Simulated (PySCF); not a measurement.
**NMR shielding calculation, with input and output: C$_{3}$H$_{10}$GeO$_{3}$**

C$_{3}$H$_{10}$GeO$_{3}$, SMILES COCOC[O][GeH3], computed with GIAO mPW1PW91/pcSseg-1 NMR shielding, non-relativistic, gas phase (PySCF 2.14.0).

The geometry comes from this level: GFN2-xTB. Figures and captions count atoms from 1; the log counts them from 0 in places.

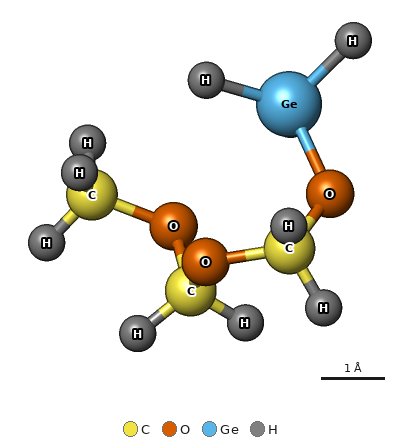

Figure 1. The structure as given in the input (ball-and-stick view, seen at a tilt). Sticks mark near contacts. Bond lengths as drawn: C–H 1.09 to 1.10 Å, C–O 1.38 to 1.41 Å, Ge–H 1.49 to 1.50 Å and Ge–O 1.77 Å.

## Results in brief

| quantity | value |
| --- | --- |
| outcome | converged |
| total energy | −2422.813664 hartree |
| HOMO | −7.58 eV |
| LUMO | 0.99 eV |
| dipole moment | 1.99 D |
| isotropic shielding, C | 85.9 to 127.9 ppm |
| isotropic shielding, O | 222.3 to 303.3 ppm |
| isotropic shielding, Ge | 1421.3 ppm |
| isotropic shielding, H | 26.4 to 28.5 ppm |
| hardware | 1 CPU thread, shared host |
| wall time | 30 s |
| peak memory | 0.94 GiB |

## Notes

Settings chosen away from the usual ones: mPW1PW91/pcSseg-1. Spin–orbit coupling is left out, which matters for the heavy atoms.

## Input file
```
{"job": {"kind": "nmr", "xc": "mPW1PW91", "basis": "pcSseg-1", "pop": false}, "charge": 0, "multiplicity": 1}
C     -1.930338     0.900087     0.809175
O     -0.936757     1.138481    -0.168550
C     -0.845246     0.132000    -1.126811
O     -0.175132    -1.001346    -0.648858
C      1.196782    -1.025112    -0.927489
O      1.912145     0.053716    -0.458380
Ge     1.635187     0.971536     1.031550
H     -1.863000     1.720942     1.519995
H     -1.760542    -0.050062     1.323355
H     -2.922230     0.887922     0.344483
H     -1.849743    -0.199169    -1.432603
H     -0.312918     0.565473    -1.981675
H      1.545798    -1.965062    -0.480773
H      1.354931    -1.063665    -2.020205
H      0.684301     0.272627     1.951650
H      1.240981     2.353825     0.633600
H      3.018783     0.969301     1.621624
```

The first line tells a small driver script what to run in PySCF; the rest is the geometry in Å.

Launch command:
```bash
OMP_NUM_THREADS=1 python <driver script> task.json out
```

## Output
```
coarse grid: 63216 points
cycle   1  E = -2422.6187136621  dE =  2.916e-01  |g| = 1.268e+00  |ddm| = 3.597e+00
cycle   2  E = -2422.3895207207  dE =  2.292e-01  |g| = 1.674e+00  |ddm| = 1.713e+00
cycle   3  E = -2422.8053399332  dE = -4.158e-01  |g| = 2.198e-01  |ddm| = 1.190e+00
cycle   4  E = -2422.8124163073  dE = -7.076e-03  |g| = 8.964e-02  |ddm| = 1.774e-01
cycle   5  E = -2422.8135299142  dE = -1.114e-03  |g| = 2.253e-02  |ddm| = 6.269e-02
cycle   6  E = -2422.8136072811  dE = -7.737e-05  |g| = 5.566e-03  |ddm| = 1.515e-02
cycle   7  E = -2422.8136112846  dE = -4.003e-06  |g| = 7.404e-04  |ddm| = 3.676e-03
final grid: 134008 points
cycle   8  E = -2422.8136635345  dE =  4.050e-08  |g| = 1.113e-03  |ddm| = 1.735e-03
cycle   9  E = -2422.8136632350  dE =  2.995e-07  |g| = 1.739e-03  |ddm| = 1.677e-03
cycle  10  E = -2422.8136637433  dE = -5.083e-07  |g| = 8.394e-05  |ddm| = 1.037e-03
cycle  11  E = -2422.8136637446  dE = -1.268e-09  |g| = 1.717e-05  |ddm| = 6.777e-05
cycle  12  E = -2422.8136637446  dE = -5.139e-11  |g| = 2.826e-06  |ddm| = 9.536e-06
```

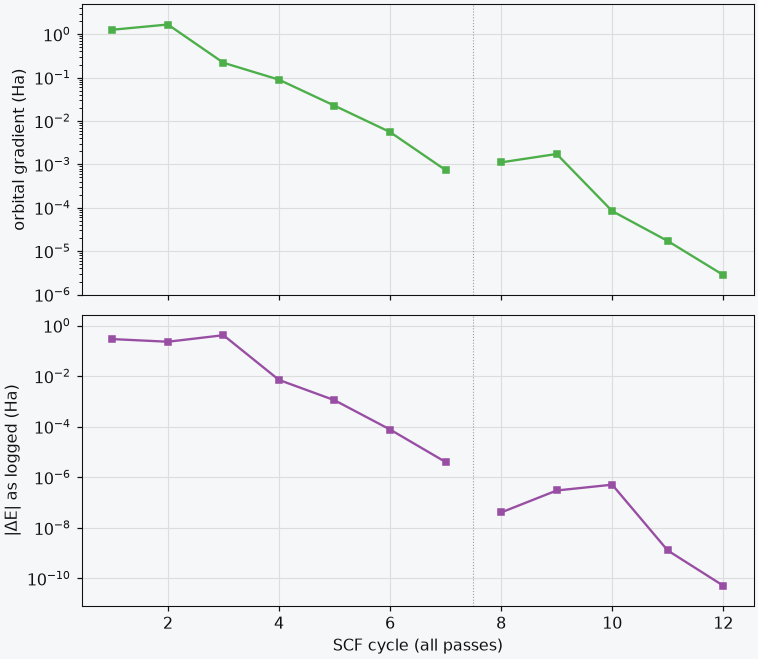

Figure 2. Convergence of the self-consistent field: orbital gradient and size of the energy change against the SCF cycle. The dotted line marks the change from a coarse to the final integration grid. The first 7 cycles use a coarse grid, the final grid takes over at cycle 8, and the field converges after 12 cycles in all.

```
converged SCF energy = -2422.8136637446

GIAO shielding tensors (ppm)
atom      isotropic    diamagn.    paramagn.     s11        s22        s33       span
  0 C      127.945     246.322    -118.378     93.712    110.732    179.390     85.677
  1 O      263.380     399.430    -136.050    176.700    298.650    314.790    138.089
  2 C       85.858     243.717    -157.859     56.070     90.353    111.151     55.082
  3 O      222.310     401.579    -179.269    163.418    208.549    294.963    131.545
  4 C       88.420     238.901    -150.481     65.418     91.013    108.828     43.409
  5 O      303.286     404.313    -101.026    241.226    272.592    396.042    154.816
  6 Ge    1421.349    2756.859   -1335.510   1295.182   1372.916   1595.949    300.768
  7 H       28.190      29.712      -1.522     24.263     26.192     34.116      9.853
  8 H       27.906      31.233      -3.328     24.075     26.573     33.069      8.994
  9 H       28.536      28.871      -0.335     24.374     26.253     34.981     10.607
 10 H       27.015      30.158      -3.143     22.228     27.047     31.771      9.543
 11 H       26.695      30.830      -4.136     23.334     25.952     30.798      7.464
 12 H       26.473      29.145      -2.672     21.390     26.133     31.895     10.506
 13 H       26.446      28.798      -2.352     20.752     26.292     32.294     11.542
 14 H       26.928      31.181      -4.254     20.896     24.230     35.657     14.761
 15 H       26.811      30.199      -3.388     19.925     23.489     37.018     17.093
 16 H       27.136      28.809      -1.673     19.941     22.397     39.069     19.128
```

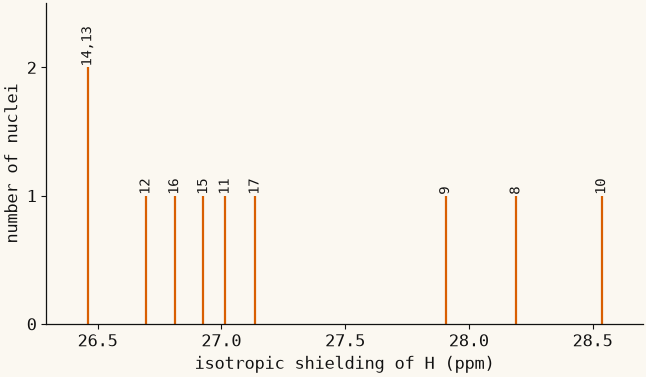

Figure 3. Isotropic shieldings of the hydrogen nuclei in this fixed geometry, labelled by atom number; shielding grows to the right, so chemical shift grows to the left. The least shielded is H14 (26.4 ppm), the most shielded H10 (28.5 ppm).

Hardware: one thread of Arm Neoverse V1. The machine was shared with other jobs.
